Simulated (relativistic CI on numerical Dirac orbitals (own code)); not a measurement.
# Tc³⁺: 4p photoemission multiplets

Wanted: the shape of the 4p photoemission spectrum of Tc³⁺ in 3 surroundings, from the same atomic integrals.

The numbers are computed with relativistic CI on numerical Dirac orbitals (own code) version 1 (Dirac-Coulomb-Breit CI, KLI orbitals optimised for each configuration, model QED (radiative potential, 1s self-energy scaled to tabulated hydrogen-like ionisation energies), valence Slater integrals scaled by 0.8, multiplet model of photoemission in the sudden approximation in a parametric crystal field), except any that are marked as measured or tabulated.

### 1 Starting point

```
ion            : Tc³⁺ (Tc IV)
nuclear charge : 43
electrons      : 40
configurations : [Kr] 4d4 → [Ar] 3d10 4s2 4p5 4d4
temperature    : 300 K
widths         : Lorentz 0.84 eV, Gauss 0.6 eV
surrounding 1  : Oh, 10Dq = 37550 cm⁻¹
surrounding 2  : Oh, 10Dq = 48100 cm⁻¹
surrounding 3  : Oh, 10Dq = 58600 cm⁻¹
```

### 2 Surrounding 1: Oh, 10Dq = 37550

Settings of the run:

```ini
atom Tc  Z=43  charge=3  electrons=40
nucleus A=97  rms_radius_fm=4.4112
hamiltonian dirac-coulomb  breit=on  qed=on  c_scale=1
orbitals kli  potential=per-configuration
slater_scale 0.8
correlation none
mixing on
configurations
  [Kr] 4d4
  [Ar] 3d10 4s2 4p5 4d4
end
photoemission 4p T=300 lorentz=0.84 gauss=0.6
crystal_field Oh 10Dq=37550
```

From the run's result record (rounded, not every field):

```text
{
  "status": "converged",
  "curve, one point in 6 above 2 % of the maximum [energy, intensity] [eV; 1/eV]": [
    [76.7, 0.004457],
    [77.3, 0.005919],
    [77.9, 0.008318],
    [78.5, 0.01273],
    [79.1, 0.02249],
    [79.7, 0.05212],
    [80.3, 0.1543],
    [80.9, 0.2145],
    [81.5, 0.1608],
    [82.1, 0.1113],
    [82.7, 0.07409],
    [83.3, 0.08339],
    [83.9, 0.07607],
    [84.5, 0.05356],
    [85.1, 0.04354],
    [85.7, 0.05468],
    [86.3, 0.06271],
    [86.9, 0.04965],
    [87.5, 0.04282],
    [88.1, 0.03885],
    [88.7, 0.03235],
    [89.3, 0.02549],
    [89.9, 0.01805],
    [90.5, 0.0158],
    [91.1, 0.0173],
    [91.7, 0.01374],
    [92.3, 0.00947],
    [92.9, 0.009241],
    [93.5, 0.009503],
    [94.1, 0.0108],
    [94.7, 0.01372],
    [95.3, 0.01684],
    [95.9, 0.01505],
    [96.5, 0.01379],
    [97.1, 0.01304],
    [97.7, 0.01235],
    [98.3, 0.01043],
    [98.9, 0.007557],
    [99.5, 0.005273]
  ],
  "sticks, the strongest [energy, strength] [eV, share]": [
    [80.57, 0.01544],
    [80.65, 0.2543],
    [80.81, 0.01372],
    [81.25, 0.01022],
    [81.32, 0.08332],
    [81.8, 0.04043],
    [82.07, 0.0373],
    [83.24, 0.02446],
    [83.26, 0.01169],
    [83.72, 0.05166],
    [84.44, 0.01334],
    [86.16, 0.04735],
    [87.74, 0.01081],
    [89.06, 0.01262]
  ],
  "centroid [eV]": 84.467,
  "spread [eV]": 4.74982,
  "peak [eV]": 80.8,
  "ground_S": 1.00124,
  "radial 4p5 4d4 [Ha, bohr]": {"<r^-3>(4p)": 68.692, "<r^1>(4p)": 1.1404, "<r^2>(4p)": 1.48, "<r^4>(4p)": 3.3537, "zeta(4p)": 0.074274, "<r^-3>(4d)": 6.541, "<r^1>(4d)": 1.4298, "<r^2>(4d)": 2.3731, "<r^4>(4d)": 9.3491, "F2(4d,4d)": 0.32319, "F4(4d,4d)": 0.21376, "F2(4p,4d)": 0.34979, "G1(4p,4d)": 0.43907, "G3(4p,4d)": 0.27028, "zeta(4d)": 0.0049894}
}
```

Wall time 1.3 s (1 thread, shared host).

### 3 Surrounding 2: Oh, 10Dq = 48100

The settings differ from step 2 so:

```diff
@@ -12,2 +12,2 @@
 photoemission 4p T=300 lorentz=0.84 gauss=0.6
-crystal_field Oh 10Dq=37550
+crystal_field Oh 10Dq=48100
```

Results of the run:

```text
{
  "status": "converged",
  "curve, one point in 10 above 2 % of the maximum [energy, intensity] [eV; 1/eV]": [
    [76.7, 0.004379],
    [77.7, 0.007199],
    [78.7, 0.01458],
    [79.7, 0.04927],
    [80.7, 0.2124],
    [81.7, 0.1454],
    [82.7, 0.07383],
    [83.7, 0.09613],
    [84.7, 0.04827],
    [85.7, 0.03937],
    [86.7, 0.06902],
    [87.7, 0.04163],
    [88.7, 0.03671],
    [89.7, 0.02086],
    [90.7, 0.01693],
    [91.7, 0.0102],
    [92.7, 0.01077],
    [93.7, 0.008391],
    [94.7, 0.007832],
    [95.7, 0.01],
    [96.7, 0.01254],
    [97.7, 0.01426],
    [98.7, 0.01041],
    [99.7, 0.005618]
  ],
  "sticks, the strongest [energy, strength] [eV, share]": [
    [80.67, 0.2461],
    [81.36, 0.08501],
    [81.93, 0.02302],
    [82.11, 0.05551],
    [83.43, 0.02092],
    [83.83, 0.0305],
    [84.06, 0.07393],
    [86.94, 0.04779]
  ],
  "centroid [eV]": 84.4707,
  "spread [eV]": 4.73168,
  "peak [eV]": 80.8,
  "ground_S": 0.999024
}
```

Run time: 1.3 s. Hardware: 1 thread, shared host.

### 4 Surrounding 3: Oh, 10Dq = 58600

The settings differ from step 3 so:

```diff
@@ -12,2 +12,2 @@
 photoemission 4p T=300 lorentz=0.84 gauss=0.6
-crystal_field Oh 10Dq=48100
+crystal_field Oh 10Dq=58600
```

Results of the run:

```text
{
  "status": "converged",
  "curve, one point in 10 above 2 % of the maximum [energy, intensity] [eV; 1/eV]": [
    [76.7, 0.004327],
    [77.7, 0.00709],
    [78.7, 0.01428],
    [79.7, 0.04771],
    [80.7, 0.2081],
    [81.7, 0.1442],
    [82.7, 0.07356],
    [83.7, 0.09681],
    [84.7, 0.06243],
    [85.7, 0.03014],
    [86.7, 0.05416],
    [87.7, 0.06138],
    [88.7, 0.03462],
    [89.7, 0.02332],
    [90.7, 0.01423],
    [91.7, 0.01285],
    [92.7, 0.007585],
    [93.7, 0.006433],
    [94.7, 0.008569],
    [95.7, 0.006207],
    [96.7, 0.008287],
    [97.7, 0.008767],
    [98.7, 0.0126],
    [99.7, 0.01018],
    [100.7, 0.004338]
  ],
  "sticks, the strongest [energy, strength] [eV, share]": [
    [80.68, 0.241],
    [81.39, 0.08565],
    [82.16, 0.05877],
    [83.48, 0.02756],
    [83.93, 0.03387],
    [84.17, 0.06765],
    [87.18, 0.04421],
    [87.32, 0.03223]
  ],
  "centroid [eV]": 84.4729,
  "spread [eV]": 4.72122,
  "peak [eV]": 80.8,
  "ground_S": 0.998385
}
```

Wall time 1.3 s (1 thread, shared host).

### 5 Comparison

| surrounding | ground S | centroid (eV) | spread (eV) | up to four highest peaks (% of the highest), eV |
| --- | --- | --- | --- | --- |
| 1: Oh | 1.00 | 84.47 | 4.75 | 80.8 (100), 83.5 (39), 86.1 (29), 91.1 (8) |
| 2: Oh | 1.00 | 84.47 | 4.73 | 80.8 (100), 83.8 (46), 86.9 (33), 88.4 (18) |
| 3: Oh | 1.00 | 84.47 | 4.72 | 80.8 (100), 84.0 (49), 87.3 (35), 99.0 (6) |

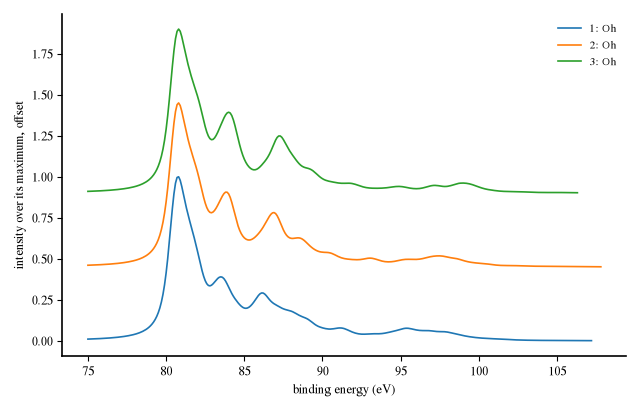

The spectra, each scaled to its maximum and offset.

### 6 Summary of results

| quantity | value |
| --- | --- |
| highest peak, first run | 80.8 eV |
| ground spin (effective S from ⟨S²⟩) | 1.00 |

**Reading.** The highest peak stays in place, within the step of the energy grid, in all surroundings. Energies are those of the free ion without screening by ligands; binding energies in solids differ by tens of eV.
